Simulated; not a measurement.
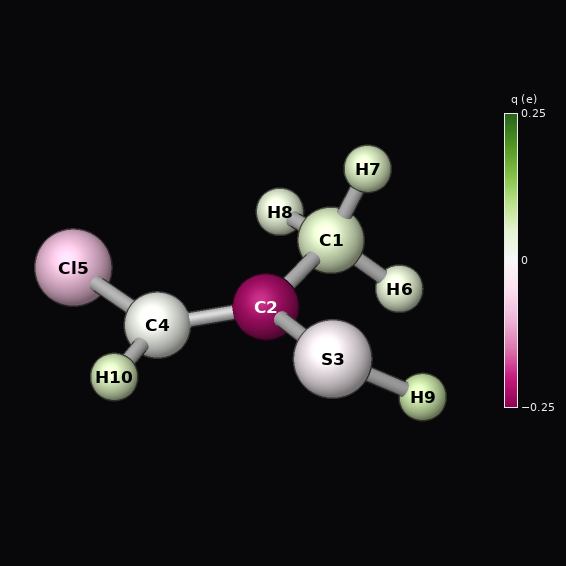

Atoms are coloured by their Mulliken charges. The computed structure is the end point of a PBE-D4/def2-SVP optimisation. No frequency run is at hand to confirm it as a minimum. Properties computed with RKS PBE-D4/def2-SVP.

Q: Which atom carries the highest charge (most positive or least negative)?

A: H9 (0.07 e).

Q: And the lowest?

A: C2 (−0.23 e).

Give the Mulliken charges atom by atom.

```json
{"atom": "C1", "value (e)": "0.05"}
{"atom": "C2", "value (e)": "−0.23"}
{"atom": "S3", "value (e)": "−0.02"}
{"atom": "C4", "value (e)": "0.01"}
{"atom": "Cl5", "value (e)": "−0.09"}
{"atom": "H6", "value (e)": "0.04"}
{"atom": "H7", "value (e)": "0.05"}
{"atom": "H8", "value (e)": "0.04"}
{"atom": "H9", "value (e)": "0.07"}
{"atom": "H10", "value (e)": "0.06"}
```

Mulliken values depend strongly on the basis set and can even reverse the polarity of a bond.

The run behind this (10 atoms in its input) took 10 s on 4 threads (processor not recorded). The program was a development build.
